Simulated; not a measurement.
**Al2H5O2F: molecular dynamics (part 1 of 3)**

System: Al2H5O2F.
Method: RKS PBE-D4/def2-SVP.

It belongs to a series of runs on one base structure; here: dynamics from the highest image of the converged band.

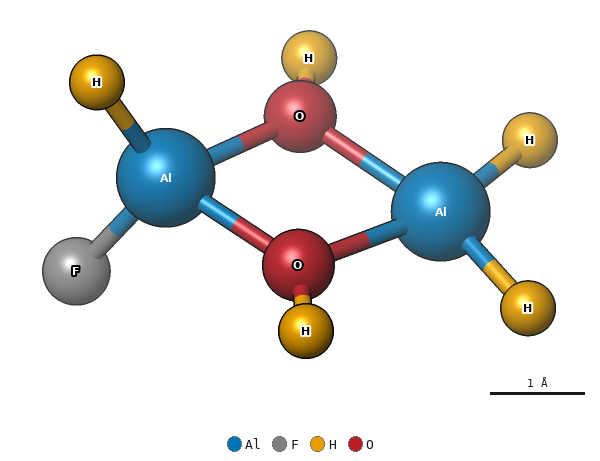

*The starting structure (ball-and-stick view, seen at a tilt). Sticks mark near contacts.*

Bond lengths as drawn: Al–F 1.69 Å, Al–H 1.59 to 1.62 Å, Al–O 1.85 to 1.93 Å and H–O 0.97 Å.

The input:
```yaml
crystal:
  periodic: [false, false, false]
  atoms:
    - { symbol: Al, position_ang: [0.124495, 0.090689, 0.375483] }
    - { symbol: F, position_ang: [-0.262483, -1.22692, 1.355097] }
    - { symbol: H, position_ang: [1.510989, 0.057041, -0.393154] }
    - { symbol: O, position_ang: [-1.344822, 0.644512, -0.597029] }
    - { symbol: H, position_ang: [-1.858874, 0.261415, -1.32518] }
    - { symbol: O, position_ang: [-0.325757, 1.681641, 1.198653] }
    - { symbol: Al, position_ang: [-1.920466, 2.257586, 0.284007] }
    - { symbol: H, position_ang: [-3.17103, 2.359031, -0.743607] }
    - { symbol: H, position_ang: [-2.01842, 3.528749, 1.2847] }
    - { symbol: H, position_ang: [0.009369, 2.162959, 1.97163] }
basis:
  gaussian: { orbitals: def2-SVP }
hamiltonian:
  xc: pbe
  dispersion: d4
md:
  timestep: 0.5
  n_steps: 200
  ensemble: nve
  temperature: 300.0
  initial_velocities: maxwell_boltzmann
  seed: 8265
```

Run as:
```bash
dft run input.yaml --threads 2 --pin off --max-ram 3072MiB --backend cpu --events-out ev --progress --plain --runs-dir out
```

The program's output:
```
Engine: dft, x86_64-unknown-linux-gnu
Functional definition: PBE
  parameter kappa = 0.804
  parameter beta = 0.06672455060314922
  exchange = pbe_x(kappa = kappa, mu = beta*pi^2/3)
  correlation = pbe_c(beta = beta)
1110 factors; their error is unknown
mean field evaluation 1: about -20056.2416 eV, gradient 8.1e1 eV
mean field evaluation 2: about -20017.3149 eV, gradient 1.6e2 eV
mean field evaluation 4: about -20067.6979 eV, gradient 2.9e0 eV
mean field evaluation 8: about -20067.7335 eV, gradient 1.1e-1 eV
mean field evaluation 16: about -20067.6809 eV, gradient 5.4e-5 eV
mean field -20067.68089132 eV, -737.4736703933 hartree, gradient 5.4e-5 eV, S^2 0.000000; 0 other end points of the search recorded, 0 dependent functions left out
the calculation of the forces begins
reference -20067.68093861 eV, -737.4736721311 hartree; 28, 28 occupied and 75, 75 virtual orbitals, 1110 factors
md step     0: t =     0.00 fs  T =   300.0 K  F+E_penalty+E_count = -20067.88107896 eV  E_kin = 0.310224 eV  conserved = -20067.57085496 eV  (26 SCF iters)
these checks for a lower state are left out or cut short: starts, cluster_reference, orbital_swaps, neighbouring_geometries, increment
1110 factors; their error is unknown
mean field -20067.67824675 eV, -737.4735732071 hartree, gradient 2.0e-5 eV, S^2 0.000000; 0 other end points of the search recorded, 0 dependent functions left out
the calculation of the forces begins
reference -20067.67829405 eV, -737.4735749456 hartree; 28, 28 occupied and 75, 75 virtual orbitals, 1110 factors
md step     1: t =     0.50 fs  T =   297.4 K  F+E_penalty+E_count = -20067.87831722 eV  E_kin = 0.307522 eV  conserved = -20067.57079517 eV  (27 SCF iters)
[... from here on the SCF iterations and repeated set-up lines of each step are left out, up to the last step ...]
md step     2: t =     1.00 fs  T =   290.5 K  F+E_penalty+E_count = -20067.87099536 eV  E_kin = 0.300357 eV  conserved = -20067.57063863 eV  (28 SCF iters)
md step     3: t =     1.50 fs  T =   281.5 K  F+E_penalty+E_count = -20067.86152523 eV  E_kin = 0.291063 eV  conserved = -20067.57046198 eV  (28 SCF iters)
md step     4: t =     2.00 fs  T =   272.9 K  F+E_penalty+E_count = -20067.85261013 eV  E_kin = 0.282250 eV  conserved = -20067.57036036 eV  (28 SCF iters)
md step     5: t =     2.50 fs  T =   266.4 K  F+E_penalty+E_count = -20067.84581544 eV  E_kin = 0.275433 eV  conserved = -20067.57038287 eV  (29 SCF iters)
md step     6: t =     3.00 fs  T =   261.4 K  F+E_penalty+E_count = -20067.84083129 eV  E_kin = 0.270333 eV  conserved = -20067.57049803 eV  (29 SCF iters)
md step     7: t =     3.50 fs  T =   256.6 K  F+E_penalty+E_count = -20067.83593433 eV  E_kin = 0.265314 eV  conserved = -20067.57062055 eV  (28 SCF iters)
md step     8: t =     4.00 fs  T =   250.1 K  F+E_penalty+E_count = -20067.82926625 eV  E_kin = 0.258594 eV  conserved = -20067.57067204 eV  (29 SCF iters)
md step     9: t =     4.50 fs  T =   241.2 K  F+E_penalty+E_count = -20067.82003172 eV  E_kin = 0.249406 eV  conserved = -20067.57062530 eV  (29 SCF iters)
md step    10: t =     5.00 fs  T =   230.6 K  F+E_penalty+E_count = -20067.80894655 eV  E_kin = 0.238441 eV  conserved = -20067.57050518 eV  (29 SCF iters)
md step    11: t =     5.50 fs  T =   220.0 K  F+E_penalty+E_count = -20067.79787479 eV  E_kin = 0.227509 eV  conserved = -20067.57036592 eV  (29 SCF iters)
md step    12: t =     6.00 fs  T =   211.5 K  F+E_penalty+E_count = -20067.78899581 eV  E_kin = 0.218733 eV  conserved = -20067.57026291 eV  (28 SCF iters)
md step    13: t =     6.50 fs  T =   206.6 K  F+E_penalty+E_count = -20067.78392610 eV  E_kin = 0.213691 eV  conserved = -20067.57023488 eV  (28 SCF iters)
md step    14: t =     7.00 fs  T =   205.8 K  F+E_penalty+E_count = -20067.78310050 eV  E_kin = 0.212807 eV  conserved = -20067.57029320 eV  (27 SCF iters)
md step    15: t =     7.50 fs  T =   208.1 K  F+E_penalty+E_count = -20067.78559018 eV  E_kin = 0.215172 eV  conserved = -20067.57041865 eV  (29 SCF iters)
md step    16: t =     8.00 fs  T =   211.6 K  F+E_penalty+E_count = -20067.78941939 eV  E_kin = 0.218856 eV  conserved = -20067.57056337 eV  (29 SCF iters)
md step    17: t =     8.50 fs  T =   214.4 K  F+E_penalty+E_count = -20067.79232964 eV  E_kin = 0.221665 eV  conserved = -20067.57066422 eV  (30 SCF iters)
md step    18: t =     9.00 fs  T =   214.8 K  F+E_penalty+E_count = -20067.79277072 eV  E_kin = 0.222103 eV  conserved = -20067.57066749 eV  (25 SCF iters)
md step    19: t =     9.50 fs  T =   212.9 K  F+E_penalty+E_count = -20067.79071709 eV  E_kin = 0.220156 eV  conserved = -20067.57056136 eV  (29 SCF iters)
md step    20: t =    10.00 fs  T =   210.3 K  F+E_penalty+E_count = -20067.78782141 eV  E_kin = 0.217427 eV  conserved = -20067.57039473 eV  (28 SCF iters)
md step    21: t =    10.50 fs  T =   209.2 K  F+E_penalty+E_count = -20067.78663921 eV  E_kin = 0.216379 eV  conserved = -20067.57025995 eV  (29 SCF iters)
md step    22: t =    11.00 fs  T =   211.8 K  F+E_penalty+E_count = -20067.78922336 eV  E_kin = 0.218988 eV  conserved = -20067.57023541 eV  (28 SCF iters)
md step    23: t =    11.50 fs  T =   218.2 K  F+E_penalty+E_count = -20067.79595054 eV  E_kin = 0.225622 eV  conserved = -20067.57032872 eV  (27 SCF iters)
md step    24: t =    12.00 fs  T =   227.2 K  F+E_penalty+E_count = -20067.80540110 eV  E_kin = 0.234927 eV  conserved = -20067.57047385 eV  (27 SCF iters)
md step    25: t =    12.50 fs  T =   236.7 K  F+E_penalty+E_count = -20067.81534502 eV  E_kin = 0.244764 eV  conserved = -20067.57058132 eV  (29 SCF iters)
md step    26: t =    13.00 fs  T =   245.1 K  F+E_penalty+E_count = -20067.82409338 eV  E_kin = 0.253496 eV  conserved = -20067.57059747 eV  (29 SCF iters)
md step    27: t =    13.50 fs  T =   252.2 K  F+E_penalty+E_count = -20067.83134525 eV  E_kin = 0.260820 eV  conserved = -20067.57052543 eV  (28 SCF iters)
md step    28: t =    14.00 fs  T =   258.9 K  F+E_penalty+E_count = -20067.83817608 eV  E_kin = 0.267767 eV  conserved = -20067.57040947 eV  (27 SCF iters)
md step    29: t =    14.50 fs  T =   267.0 K  F+E_penalty+E_count = -20067.84636849 eV  E_kin = 0.276061 eV  conserved = -20067.57030717 eV  (27 SCF iters)
md step    30: t =    15.00 fs  T =   277.8 K  F+E_penalty+E_count = -20067.85751355 eV  E_kin = 0.287248 eV  conserved = -20067.57026564 eV  (28 SCF iters)
md step    31: t =    15.50 fs  T =   292.0 K  F+E_penalty+E_count = -20067.87226062 eV  E_kin = 0.301952 eV  conserved = -20067.57030840 eV  (27 SCF iters)
md step    32: t =    16.00 fs  T =   309.0 K  F+E_penalty+E_count = -20067.88994666 eV  E_kin = 0.319518 eV  conserved = -20067.57042822 eV  (27 SCF iters)
md step    33: t =    16.50 fs  T =   327.0 K  F+E_penalty+E_count = -20067.90871416 eV  E_kin = 0.338127 eV  conserved = -20067.57058765 eV  (28 SCF iters)
md step    34: t =    17.00 fs  T =   343.7 K  F+E_penalty+E_count = -20067.92611076 eV  E_kin = 0.355383 eV  conserved = -20067.57072766 eV  (28 SCF iters)
md step    35: t =    17.50 fs  T =   357.1 K  F+E_penalty+E_count = -20067.94002446 eV  E_kin = 0.369238 eV  conserved = -20067.57078667 eV  (28 SCF iters)
md step    36: t =    18.00 fs  T =   366.4 K  F+E_penalty+E_count = -20067.94963323 eV  E_kin = 0.378903 eV  conserved = -20067.57073063 eV  (27 SCF iters)
md step    37: t =    18.50 fs  T =   372.6 K  F+E_penalty+E_count = -20067.95590071 eV  E_kin = 0.385320 eV  conserved = -20067.57058103 eV  (27 SCF iters)
md step    38: t =    19.00 fs  T =   377.9 K  F+E_penalty+E_count = -20067.96121166 eV  E_kin = 0.390795 eV  conserved = -20067.57041620 eV  (27 SCF iters)
md step    39: t =    19.50 fs  T =   384.7 K  F+E_penalty+E_count = -20067.96816173 eV  E_kin = 0.397832 eV  conserved = -20067.57032931 eV  (28 SCF iters)
md step    40: t =    20.00 fs  T =   394.3 K  F+E_penalty+E_count = -20067.97814570 eV  E_kin = 0.407780 eV  conserved = -20067.57036557 eV  (28 SCF iters)
md step    41: t =    20.50 fs  T =   406.3 K  F+E_penalty+E_count = -20067.99067683 eV  E_kin = 0.420187 eV  conserved = -20067.57048972 eV  (28 SCF iters, 3 dispersion substeps)
md step    42: t =    21.00 fs  T =   419.0 K  F+E_penalty+E_count = -20068.00390561 eV  E_kin = 0.433290 eV  conserved = -20067.57061564 eV  (28 SCF iters, 3 dispersion substeps)
md step    43: t =    21.50 fs  T =   430.6 K  F+E_penalty+E_count = -20068.01591609 eV  E_kin = 0.445249 eV  conserved = -20067.57066748 eV  (27 SCF iters, 3 dispersion substeps)
md step    44: t =    22.00 fs  T =   440.3 K  F+E_penalty+E_count = -20068.02589868 eV  E_kin = 0.455278 eV  conserved = -20067.57062048 eV  (27 SCF iters, 3 dispersion substeps)
md step    45: t =    22.50 fs  T =   448.8 K  F+E_penalty+E_count = -20068.03456418 eV  E_kin = 0.464063 eV  conserved = -20067.57050167 eV  (27 SCF iters, 3 dispersion substeps)
md step    46: t =    23.00 fs  T =   457.8 K  F+E_penalty+E_count = -20068.04375729 eV  E_kin = 0.473392 eV  conserved = -20067.57036507 eV  (28 SCF iters, 3 dispersion substeps)
md step    47: t =    23.50 fs  T =   469.4 K  F+E_penalty+E_count = -20068.05562500 eV  E_kin = 0.485360 eV  conserved = -20067.57026547 eV  (27 SCF iters, 3 dispersion substeps)
md step    48: t =    24.00 fs  T =   485.0 K  F+E_penalty+E_count = -20068.07175170 eV  E_kin = 0.501511 eV  conserved = -20067.57024059 eV  (28 SCF iters, 3 dispersion substeps)
md step    49: t =    24.50 fs  T =   505.0 K  F+E_penalty+E_count = -20068.09255745 eV  E_kin = 0.522257 eV  conserved = -20067.57030073 eV  (28 SCF iters, 3 dispersion substeps)
md step    50: t =    25.00 fs  T =   528.7 K  F+E_penalty+E_count = -20068.11712731 eV  E_kin = 0.546701 eV  conserved = -20067.57042670 eV  (27 SCF iters, 3 dispersion substeps)
md step    51: t =    25.50 fs  T =   554.1 K  F+E_penalty+E_count = -20068.14352482 eV  E_kin = 0.572953 eV  conserved = -20067.57057220 eV  (27 SCF iters, 3 dispersion substeps)
md step    52: t =    26.00 fs  T =   579.1 K  F+E_penalty+E_count = -20068.16953360 eV  E_kin = 0.598857 eV  conserved = -20067.57067613 eV  (28 SCF iters, 3 dispersion substeps)
md step    53: t =    26.50 fs  T =   602.4 K  F+E_penalty+E_count = -20068.19361191 eV  E_kin = 0.622925 eV  conserved = -20067.57068683 eV  (27 SCF iters, 3 dispersion substeps)
md step    54: t =    27.00 fs  T =   623.8 K  F+E_penalty+E_count = -20068.21566954 eV  E_kin = 0.645076 eV  conserved = -20067.57059340 eV  (28 SCF iters, 3 dispersion substeps)
md step    55: t =    27.50 fs  T =   644.8 K  F+E_penalty+E_count = -20068.23720046 eV  E_kin = 0.666756 eV  conserved = -20067.57044408 eV  (27 SCF iters, 3 dispersion substeps)
md step    56: t =    28.00 fs  T =   667.4 K  F+E_penalty+E_count = -20068.26051807 eV  E_kin = 0.690190 eV  conserved = -20067.57032820 eV  (26 SCF iters, 3 dispersion substeps)
md step    57: t =    28.50 fs  T =   693.4 K  F+E_penalty+E_count = -20068.28738873 eV  E_kin = 0.717067 eV  conserved = -20067.57032175 eV  (27 SCF iters, 3 dispersion substeps)
md step    58: t =    29.00 fs  T =   722.8 K  F+E_penalty+E_count = -20068.31789184 eV  E_kin = 0.747460 eV  conserved = -20067.57043227 eV  (28 SCF iters, 3 dispersion substeps)
md step    59: t =    29.50 fs  T =   754.0 K  F+E_penalty+E_count = -20068.35030378 eV  E_kin = 0.779708 eV  conserved = -20067.57059534 eV  (28 SCF iters, 3 dispersion substeps)
md step    60: t =    30.00 fs  T =   784.6 K  F+E_penalty+E_count = -20068.38206662 eV  E_kin = 0.811344 eV  conserved = -20067.57072235 eV  (28 SCF iters, 3 dispersion substeps)
md step    61: t =    30.50 fs  T =   812.7 K  F+E_penalty+E_count = -20068.41113381 eV  E_kin = 0.840375 eV  conserved = -20067.57075837 eV  (28 SCF iters, 3 dispersion substeps)
md step    62: t =    31.00 fs  T =   837.6 K  F+E_penalty+E_count = -20068.43684328 eV  E_kin = 0.866140 eV  conserved = -20067.57070368 eV  (28 SCF iters, 3 dispersion substeps)
md step    63: t =    31.50 fs  T =   860.0 K  F+E_penalty+E_count = -20068.45995489 eV  E_kin = 0.889355 eV  conserved = -20067.57060007 eV  (28 SCF iters, 3 dispersion substeps)
md step    64: t =    32.00 fs  T =   881.5 K  F+E_penalty+E_count = -20068.48202766 eV  E_kin = 0.911524 eV  conserved = -20067.57050355 eV  (27 SCF iters, 3 dispersion substeps)
md step    65: t =    32.50 fs  T =   903.3 K  F+E_penalty+E_count = -20068.50454832 eV  E_kin = 0.934087 eV  conserved = -20067.57046180 eV  (27 SCF iters, 3 dispersion substeps)
md step    66: t =    33.00 fs  T =   926.1 K  F+E_penalty+E_count = -20068.52817907 eV  E_kin = 0.957679 eV  conserved = -20067.57049996 eV  (27 SCF iters, 3 dispersion substeps)
md step    67: t =    33.50 fs  T =   949.4 K  F+E_penalty+E_count = -20068.55235812 eV  E_kin = 0.981744 eV  conserved = -20067.57061403 eV  (27 SCF iters, 3 dispersion substeps)
md step    68: t =    34.00 fs  T =   971.5 K  F+E_penalty+E_count = -20068.57536354 eV  E_kin = 1.004592 eV  conserved = -20067.57077131 eV  (27 SCF iters, 3 dispersion substeps)
md step    69: t =    34.50 fs  T =   990.2 K  F+E_penalty+E_count = -20068.59483965 eV  E_kin = 1.023923 eV  conserved = -20067.57091695 eV  (27 SCF iters, 3 dispersion substeps)
md step    70: t =    35.00 fs  T =  1003.5 K  F+E_penalty+E_count = -20068.60866086 eV  E_kin = 1.037669 eV  conserved = -20067.57099184 eV  (27 SCF iters, 3 dispersion substeps)
md step    71: t =    35.50 fs  T =  1010.4 K  F+E_penalty+E_count = -20068.61584182 eV  E_kin = 1.044882 eV  conserved = -20067.57095993 eV  (28 SCF iters, 3 dispersion substeps)
md step    72: t =    36.00 fs  T =  1011.8 K  F+E_penalty+E_count = -20068.61706565 eV  E_kin = 1.046231 eV  conserved = -20067.57083475 eV  (27 SCF iters, 3 dispersion substeps)
md step    73: t =    36.50 fs  T =  1009.4 K  F+E_penalty+E_count = -20068.61443729 eV  E_kin = 1.043752 eV  conserved = -20067.57068479 eV  (27 SCF iters, 3 dispersion substeps)
md step    74: t =    37.00 fs  T =  1005.5 K  F+E_penalty+E_count = -20068.61041596 eV  E_kin = 1.039817 eV  conserved = -20067.57059920 eV  (27 SCF iters, 3 dispersion substeps)
md step    75: t =    37.50 fs  T =  1001.7 K  F+E_penalty+E_count = -20068.60645982 eV  E_kin = 1.035831 eV  conserved = -20067.57062913 eV  (27 SCF iters, 3 dispersion substeps)
md step    76: t =    38.00 fs  T =   997.5 K  F+E_penalty+E_count = -20068.60225453 eV  E_kin = 1.031504 eV  conserved = -20067.57075061 eV  (27 SCF iters, 3 dispersion substeps)
md step    77: t =    38.50 fs  T =   991.4 K  F+E_penalty+E_count = -20068.59606351 eV  E_kin = 1.025178 eV  conserved = -20067.57088530 eV  (27 SCF iters, 3 dispersion substeps)
md step    78: t =    39.00 fs  T =   981.5 K  F+E_penalty+E_count = -20068.58591432 eV  E_kin = 1.014960 eV  conserved = -20067.57095427 eV  (27 SCF iters, 3 dispersion substeps)
md step    79: t =    39.50 fs  T =   966.9 K  F+E_penalty+E_count = -20068.57080300 eV  E_kin = 0.999879 eV  conserved = -20067.57092443 eV  (27 SCF iters, 3 dispersion substeps)
md step    80: t =    40.00 fs  T =   948.1 K  F+E_penalty+E_count = -20068.55123105 eV  E_kin = 0.980417 eV  conserved = -20067.57081455 eV  (28 SCF iters, 3 dispersion substeps)
md step    81: t =    40.50 fs  T =   926.7 K  F+E_penalty+E_count = -20068.52894743 eV  E_kin = 0.958274 eV  conserved = -20067.57067390 eV  (27 SCF iters, 3 dispersion substeps)
md step    82: t =    41.00 fs  T =   904.8 K  F+E_penalty+E_count = -20068.50619130 eV  E_kin = 0.935634 eV  conserved = -20067.57055706 eV  (28 SCF iters, 3 dispersion substeps)
md step    83: t =    41.50 fs  T =   884.2 K  F+E_penalty+E_count = -20068.48483358 eV  E_kin = 0.914329 eV  conserved = -20067.57050442 eV  (27 SCF iters, 3 dispersion substeps)
md step    84: t =    42.00 fs  T =   865.7 K  F+E_penalty+E_count = -20068.46572798 eV  E_kin = 0.895196 eV  conserved = -20067.57053235 eV  (27 SCF iters, 3 dispersion substeps)
md step    85: t =    42.50 fs  T =   848.9 K  F+E_penalty+E_count = -20068.44844764 eV  E_kin = 0.877819 eV  conserved = -20067.57062913 eV  (28 SCF iters, 3 dispersion substeps)
md step    86: t =    43.00 fs  T =   832.4 K  F+E_penalty+E_count = -20068.43147649 eV  E_kin = 0.860720 eV  conserved = -20067.57075608 eV  (27 SCF iters, 3 dispersion substeps)
md step    87: t =    43.50 fs  T =   814.2 K  F+E_penalty+E_count = -20068.41282385 eV  E_kin = 0.841966 eV  conserved = -20067.57085795 eV  (27 SCF iters, 3 dispersion substeps)
md step    88: t =    44.00 fs  T =   793.0 K  F+E_penalty+E_count = -20068.39089667 eV  E_kin = 0.820015 eV  conserved = -20067.57088178 eV  (27 SCF iters, 3 dispersion substeps)
md step    89: t =    44.50 fs  T =   768.3 K  F+E_penalty+E_count = -20068.36531363 eV  E_kin = 0.794509 eV  conserved = -20067.57080425 eV  (28 SCF iters, 3 dispersion substeps)
md step    90: t =    45.00 fs  T =   741.3 K  F+E_penalty+E_count = -20068.33723828 eV  E_kin = 0.766584 eV  conserved = -20067.57065443 eV  (28 SCF iters, 3 dispersion substeps)
```

The PBE-D4/def2-SVP dynamics run behind this (10 atoms in its input) took 4.6 min of wall time on 2 threads of Intel Xeon Platinum 8375C (Ice Lake), with a peak memory of 0.16 GiB. The host was shared with other jobs. The program was a development build.
